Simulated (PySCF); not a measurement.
## C$_{2}$H$_{9}$AsSi: geometry relaxation

- system: C$_{2}$H$_{9}$AsSi, SMILES C[AsH]C[SiH3]
- method: PBE0-D3(BJ)/def2-SVP geometry optimisation, gas phase (PySCF 2.14.0)

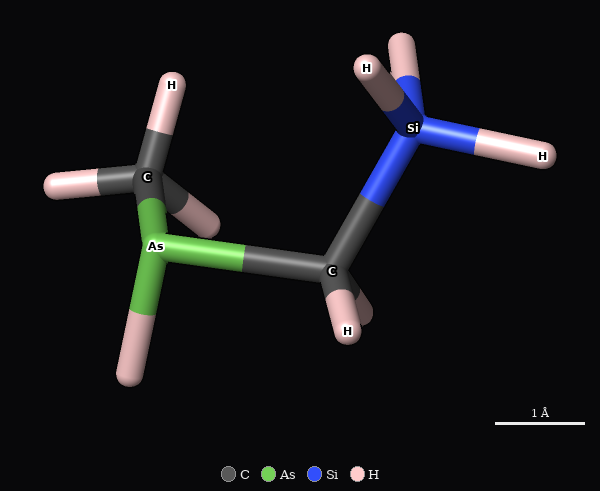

Fig. 1: The structure as given in the input (stick view, seen at a tilt). Bond lengths as drawn: As–C 2.00 Å, As–H 1.54 Å, C–H 1.08 to 1.09 Å, C–Si 1.87 Å and H–Si 1.45 to 1.51 Å.

## The input
```
{"job": {"xc": "PBE0", "basis": "def2-SVP", "d3": "d3bj", "grid": 1, "maxiter": 30, "shake": 0.01, "kind": "geom"}, "charge": 0, "multiplicity": 1}
C      1.887620    -0.206890     0.625700
As     0.567470     1.298720     0.683920
C     -0.703050     0.612430    -0.695370
Si    -1.757230    -0.778610    -0.035090
H      1.488580    -1.027740     1.195740
H      2.814220     0.136020     1.050460
H      2.047860    -0.519250    -0.399940
H      1.363900     2.161210    -0.308940
H     -1.315710     1.452440    -0.987870
H     -0.123430     0.277840    -1.550980
H     -0.993750    -1.972620     0.284800
H     -2.463750    -0.332210     1.196800
H     -2.806900    -1.118250    -1.069560
```

The first line tells a small driver script what to run in PySCF; the rest is the geometry in Å.

Run as:
```bash
OMP_NUM_THREADS=1 python <driver script> task.json out
```

## The program's output
```
step   0  E = -2606.06904806  max force = 0.019546
step   1  E = -2606.07209997  max force = 0.004185
step   2  E = -2606.07228130  max force = 0.001450
step   3  E = -2606.07230554  max force = 0.000350
step   4  E = -2606.07231008  max force = 0.000243
optimisation converged
```

## Trajectory as extended XYZ (Å, eV, eV/Å), 5 frames, from step=0 to step=4
```
13
Properties=species:S:1:pos:R:3:forces:R:3 step=0 energy=-70914.75086
C     1.8876   -0.2069    0.6257   -0.9809   0.8711  -0.4020
As    0.5675    1.2987    0.6839    0.3606  -0.1770  -0.2248
C    -0.7030    0.6124   -0.6954    0.7734  -0.3134   0.8475
Si   -1.7572   -0.7786   -0.0351   -1.0051   0.5558  -0.4837
H     1.4886   -1.0277    1.1957   -0.1910  -0.6349   0.4808
H     2.8142    0.1360    1.0505    0.7020   0.2063   0.4001
H     2.0479   -0.5192   -0.3999    0.1226  -0.1838  -0.4775
H     1.3639    2.1612   -0.3089   -0.0873  -0.0284   0.1186
H    -1.3157    1.4524   -0.9879   -0.5023   0.5073  -0.2296
H    -0.1234    0.2778   -1.5510    0.1805  -0.1170  -0.4930
H    -0.9938   -1.9726    0.2848    0.4993  -0.6359   0.1267
H    -2.4638   -0.3322    1.1968   -0.0494   0.0178   0.1359
H    -2.8069   -1.1182   -1.0696    0.1777  -0.0680   0.2009
13
Properties=species:S:1:pos:R:3:forces:R:3 step=1 energy=-70914.83391
C     1.7592   -0.2898    0.6935    0.0996  -0.0480   0.0980
As    0.5169    1.2343    0.7129   -0.0649  -0.0473   0.0629
C    -0.7327    0.5801   -0.6767   -0.1292   0.2056  -0.1426
Si   -1.8834   -0.7908   -0.1038    0.2152  -0.2048   0.1074
H     1.3404   -1.1212    1.2853    0.0437   0.1182  -0.0707
H     2.7076    0.0276    1.1599   -0.1052  -0.0747  -0.0450
H     1.9585   -0.6386   -0.3300    0.0164  -0.0111   0.0213
H     1.3462    2.0833   -0.2458    0.0234   0.0380  -0.0410
H    -1.3562    1.4455   -0.9778    0.1085  -0.1272   0.0258
H    -0.1685    0.2528   -1.5665   -0.0444   0.0086   0.0301
H    -1.0799   -2.0036    0.2713   -0.0655   0.0753   0.0248
H    -2.6636   -0.3510    1.0928   -0.0266  -0.0004  -0.0148
H    -2.8197   -1.2155   -1.1850   -0.0711   0.0678  -0.0560
13
Properties=species:S:1:pos:R:3:forces:R:3 step=2 energy=-70914.83884
C     1.7654   -0.2888    0.6946    0.0037   0.0193  -0.0123
As    0.5147    1.2325    0.7103    0.0152  -0.0105  -0.0016
C    -0.7365    0.5808   -0.6806   -0.0121   0.0399  -0.0233
Si   -1.8778   -0.7972   -0.1009    0.0504  -0.0746   0.0041
H     1.3429   -1.1163    1.2817   -0.0114   0.0047  -0.0013
H     2.7080    0.0228    1.1679   -0.0099  -0.0054   0.0048
H     1.9738   -0.6400   -0.3258    0.0050  -0.0023   0.0004
H     1.3424    2.0897   -0.2489   -0.0086  -0.0041   0.0073
H    -1.3594    1.4416   -0.9787    0.0077  -0.0181   0.0085
H    -0.1775    0.2552   -1.5726   -0.0027  -0.0069  -0.0005
H    -1.0861   -2.0108    0.2772   -0.0088   0.0219   0.0139
H    -2.6609   -0.3560    1.0933   -0.0148  -0.0001  -0.0036
H    -2.8241   -1.2002   -1.1875   -0.0137   0.0363   0.0037
13
Properties=species:S:1:pos:R:3:forces:R:3 step=3 energy=-70914.83950
C     1.7638   -0.2874    0.6921   -0.0015   0.0062  -0.0143
As    0.5142    1.2330    0.7085    0.0045   0.0067  -0.0011
C    -0.7359    0.5802   -0.6824    0.0156  -0.0057   0.0067
Si   -1.8717   -0.8014   -0.0984   -0.0061  -0.0045  -0.0096
H     1.3346   -1.1146    1.2741   -0.0071  -0.0119   0.0032
H     2.7032    0.0199    1.1730    0.0079   0.0004   0.0111
H     1.9780   -0.6367   -0.3279    0.0030   0.0017   0.0000
H     1.3412    2.0933   -0.2476   -0.0024   0.0008  -0.0020
H    -1.3612    1.4382   -0.9791   -0.0180   0.0054  -0.0005
H    -0.1784    0.2546   -1.5753    0.0039  -0.0032  -0.0020
H    -1.0825   -2.0135    0.2834    0.0059  -0.0006   0.0036
H    -2.6573   -0.3589    1.0943   -0.0029  -0.0011  -0.0001
H    -2.8230   -1.1934   -1.1847   -0.0028   0.0057   0.0050
13
Properties=species:S:1:pos:R:3:forces:R:3 step=4 energy=-70914.83962
C     1.7644   -0.2865    0.6912   -0.0035   0.0025  -0.0051
As    0.5141    1.2337    0.7072    0.0036   0.0051   0.0000
C    -0.7362    0.5797   -0.6831    0.0125  -0.0082   0.0077
Si   -1.8705   -0.8029   -0.0976   -0.0091   0.0079  -0.0042
H     1.3318   -1.1154    1.2689   -0.0029  -0.0048  -0.0019
H     2.7016    0.0186    1.1782    0.0016   0.0006   0.0061
H     1.9833   -0.6332   -0.3286    0.0027   0.0031  -0.0007
H     1.3404    2.0957   -0.2481   -0.0026  -0.0027  -0.0034
H    -1.3643    1.4361   -0.9792   -0.0082   0.0029  -0.0001
H    -0.1791    0.2542   -1.5764    0.0008   0.0006   0.0002
H    -1.0804   -2.0140    0.2849    0.0031  -0.0036  -0.0011
H    -2.6561   -0.3604    1.0951    0.0011  -0.0008   0.0006
H    -2.8242   -1.1924   -1.1825    0.0008  -0.0025   0.0019
```

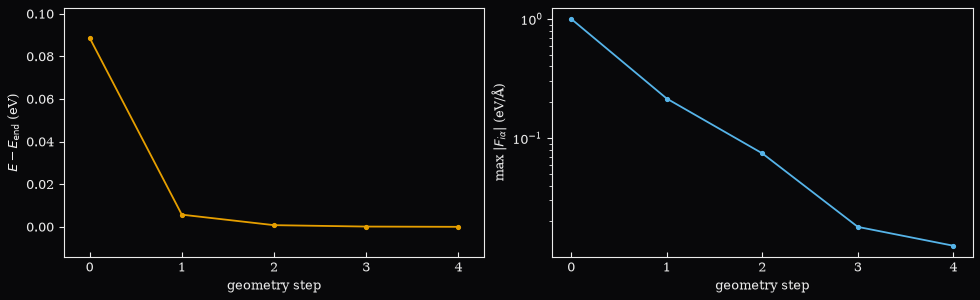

Fig. 2: Progress of the relaxation, step by step (steps are counted from 0).

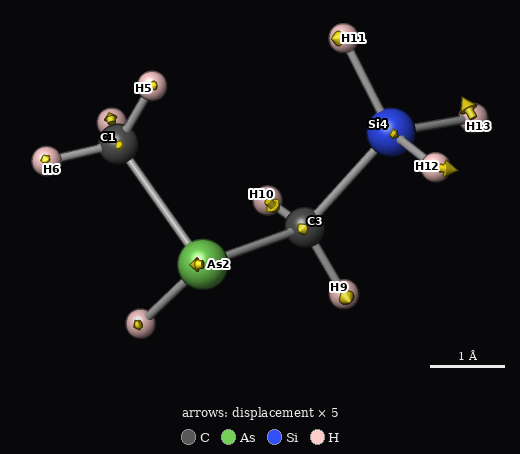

Fig. 3: The starting structure with the displacements as yellow arrows, magnified 5 times (ball-and-stick view, seen at a tilt). The two geometries are laid on each other by the best rigid fit. After 4 geometry steps the energy has fallen by 0.089 eV. Largest force component: 1 eV/Å at the start, 0.013 eV/Å at the end. H13 moves most after the best rigid fit: 0.070 Å. By element the largest moves are H 0.070 Å, As 0.041 Å, C 0.033 Å, Si 0.026 Å. Among the contacts that change: Si4–H11 1.453 → 1.496 Å, C1–As2 2.003 → 1.968 Å, C1–H5 1.076 → 1.099 Å, Si4–H13 1.512 → 1.496 Å. Among the angles that change: Si4–C3–H9 110.8° → 108.1°, H5–C1–H6 110.7° → 108.2°, C3–Si4–H11 113.2° → 110.9°. (Atoms are counted from 1 in the order of the input.)

## Summary

- outcome: converged
- total energy: −2606.072310 hartree
- dipole moment: 1.15 D
- point group: C1
- hardware: 1 CPU thread, shared host
- wall time: 29 s
- peak memory: 0.53 GiB

Hardware: one thread of Arm Neoverse V2. The machine was shared with other jobs.
